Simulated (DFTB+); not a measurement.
# Run report: AlHCl2O, geometry relaxation

AlHCl2O (AlCl2(OH)), SMILES [OH][Al]([Cl])[Cl], computed with GFN1-xTB, R-SCC, dispersion built in (DFTB+ 25.1).

The geometry comes from this level: GFN2-xTB.

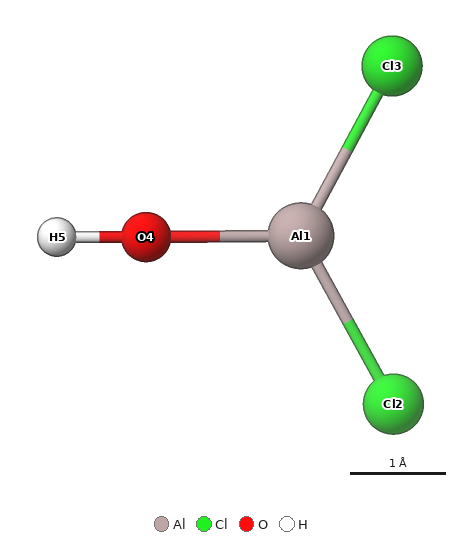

Fig. 1: The structure as given in the input (ball-and-stick view, seen on its broad side; atoms are numbered from 1 in the order of the input). Sticks mark near contacts.

Input file (dftb_in.hsd):
```
Geometry = xyzFormat {
  <<< "input.xyz"
}

Driver = GeometryOptimisation {
  Optimiser = Rational {}
  MaxSteps = 200
  Convergence {
    GradElem = 0.01
  }
  AppendGeometries = Yes
}

Hamiltonian = xTB {
  Method = "GFN1-xTB"
  SCCTolerance = 1e-08
  Filling = Fermi {
    Temperature [Kelvin] = 300
  }
}

Analysis {
  PrintForces = Yes
}

Options {
  WriteResultsTag = Yes
}

InputVersion = 25.1
```

File input.xyz:
```
5

Al     0.230780     0.385800    -0.074320
Cl     2.254930     0.306210    -0.199310
Cl    -0.812370     2.114450    -0.277420
O     -0.594660    -1.004120     0.200170
H     -1.078680    -1.802350     0.350870
```

Machine: 1 thread of Intel Xeon @ 2.70GHz, 189 GiB of memory available, shared host.

Launch command:
```bash
dftb+ > dftb.out
```

Output:
```
|  DFTB+ development version (commit: a23bfb2)

Reading input file 'dftb_in.hsd'
Parser version: 14

--------------------------------------------------------------------------------

Processed input in HSD format written to 'dftb_pin.hsd'

Starting initialization...
--------------------------------------------------------------------------------
OpenMP threads:              1
Chosen random seed:          10016703
Current stacksize:           unlimited
Mode:                        Geometry optimisation relaxation
Self consistent charges:     Yes
SCC-tolerance:                 0.100000E-07
Max. scc iterations:                    100
Shell resolved Hubbard:      Yes
Spin polarisation:           No
Nr. of up electrons:            12.000000
Nr. of down electrons:          12.000000
Periodic boundaries:         No
Electronic solver:           Relatively robust
Mixer:                       Broyden mixer
Mixing parameter:                  0.200000
Nr. of chrg. vec. in memory:            100
Max. SCC-cycles:                        100
Max. nr. of geometry steps:             200
tblite library version:      0.3.0
-> parametrization:          GFN1-xTB
-> repulsion:                Yes
-> dispersion:               Yes
-> halogen bonding:          Yes
-> electrostatics:           Yes
   -> isotropic:             Yes
   -> anisotropic:           No
   -> third-order:           Yes
Electronic temperature:              0.950045E-03 H      0.258520E-01 eV
Initial charges:             Set automatically (system chrg:   0.000E+00)
Included shells:            Al:  s, p, d
                            Cl:  s, p, d
                             O:  s, p
                             H:  s, s2
Extra options:
                             Mulliken analysis
                             Force calculation
Force type                   original

--------------------------------------------------------------------------------

***  Geometry step: 0

 iSCC Total electronic   Diff electronic      SCC error
    1   -0.15196613E+02    0.00000000E+00    0.13796189E+01
    2   -0.15252429E+02   -0.15196613E+02    0.10604948E+01
    3   -0.15246184E+02   -0.55816138E-01    0.42533793E+00
    4   -0.15228977E+02    0.62450747E-02    0.46262254E+00
    5   -0.15302989E+02    0.17206452E-01    0.63388900E-01
    6   -0.15301096E+02   -0.74011542E-01    0.68283622E-01
    7   -0.15303628E+02    0.18930134E-02    0.58489763E-02
    8   -0.15303631E+02   -0.25322209E-02    0.65402810E-02
    9   -0.15303634E+02   -0.29707413E-05    0.34644385E-02
   10   -0.15303636E+02   -0.32740121E-05    0.29310205E-02
   11   -0.15303640E+02   -0.17866632E-05    0.93917607E-04
   12   -0.15303640E+02   -0.34568678E-05    0.70336256E-04
   13   -0.15303640E+02   -0.28056206E-08    0.14666001E-04
   14   -0.15303640E+02   -0.18100632E-08    0.19695985E-06
   15   -0.15303640E+02   -0.84439122E-10    0.10910335E-06
   16   -0.15303640E+02   -0.17763568E-14    0.48724091E-07
   17   -0.15303640E+02   -0.88817842E-14    0.14195667E-09

Total Energy:                      -15.2410165129 H         -414.7292 eV
Extrapolated to 0K:                -15.2410165129 H         -414.7292 eV
Total Mermin free energy:          -15.2410165129 H         -414.7292 eV
Force related energy:              -15.2410165129 H         -414.7292 eV

total energy  -1.5241017E+01 H       energy change -1.5241017E+01 H
gradient norm  1.7151691E-02 H/a0    max. gradient  1.0611825E-02 H/a0
step length    0.0000000E+00 a0      max. step      0.0000000E+00 a0

--------------------------------------------------------------------------------

***  Geometry step: 1

 iSCC Total electronic   Diff electronic      SCC error
    1   -0.15302681E+02    0.00000000E+00    0.29871526E-02
    2   -0.15302681E+02    0.95873925E-03    0.25130004E-02
    3   -0.15302681E+02   -0.44083869E-07    0.46227093E-03
    4   -0.15302681E+02    0.11293093E-07    0.52126163E-04
    5   -0.15302681E+02   -0.23861066E-07    0.79628019E-05
    6   -0.15302681E+02   -0.13002399E-09    0.31627814E-05
    7   -0.15302681E+02   -0.21174174E-11    0.60835234E-06
    8   -0.15302681E+02   -0.86686214E-12    0.14991475E-06
    9   -0.15302681E+02   -0.21316282E-13    0.52237403E-09

Total Energy:                      -15.2412764433 H         -414.7362 eV
Extrapolated to 0K:                -15.2412764433 H         -414.7362 eV
Total Mermin free energy:          -15.2412764433 H         -414.7362 eV
Force related energy:              -15.2412764433 H         -414.7362 eV

total energy  -1.5241276E+01 H       energy change -2.5993040E-04 H
gradient norm  1.3469012E-02 H/a0    max. gradient  8.2728508E-03 H/a0
step length    1.7151691E-02 a0      max. step      1.0611825E-02 a0

Geometry converged

--------------------------------------------------------------------------------
--------------------------------------------------------------------------------
SCC                                    +       0.02 ( 62.3%)       0.04 ( 70.6%)
--------------------------------------------------------------------------------
Missing                                +       0.01 ( 37.7%)       0.01 ( 29.4%)
Total                                  =       0.04 (100.0%)       0.05 (100.0%)
--------------------------------------------------------------------------------
```

Trajectory as extended XYZ (Å, eV, eV/Å), 2 frames, from step=0 to step=1:
```
5
Properties=species:S:1:pos:R:3 step=0 energy=-414.72919
Al    0.2308    0.3858   -0.0743
Cl    2.2549    0.3062   -0.1993
Cl   -0.8124    2.1145   -0.2774
O    -0.5947   -1.0041    0.2002
H    -1.0787   -1.8023    0.3509
5
Properties=species:S:1:pos:R:3 step=1 energy=-414.73626
Al    0.2309    0.3858   -0.0743
Cl    2.2605    0.3062   -0.1997
Cl   -0.8152    2.1195   -0.2780
O    -0.5964   -1.0071    0.2007
H    -1.0799   -1.8043    0.3513
```

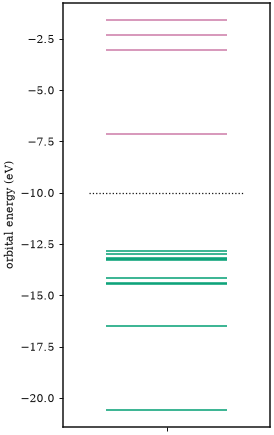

Fig. 2: Orbital energies near the frontier; the dotted line parts filled from empty levels, and levels within 0.02 eV of each other stand side by side. Highest filled −12.85 eV, lowest empty −7.15 eV, 5.70 eV apart.

Results in brief:

- outcome: converged
- total energy: −15.241276 hartree
- basis functions: 33
- largest force: 0.434 eV/Å
- HOMO: −12.85 eV
- LUMO: −7.15 eV
- dipole moment: 2.27 D
- peak memory: 0.071 GiB

Notes:

Settings chosen away from the usual ones: gtol. These settings are looser than, or depart from, a standard set-up, so the numbers are not reference values for this system.

Cost: the DFTB+ run behind this (5 atoms in its input) took 0.1 s (wall time) on one thread of Intel Xeon at 2.7 GHz. The machine was shared, so the time is rough.
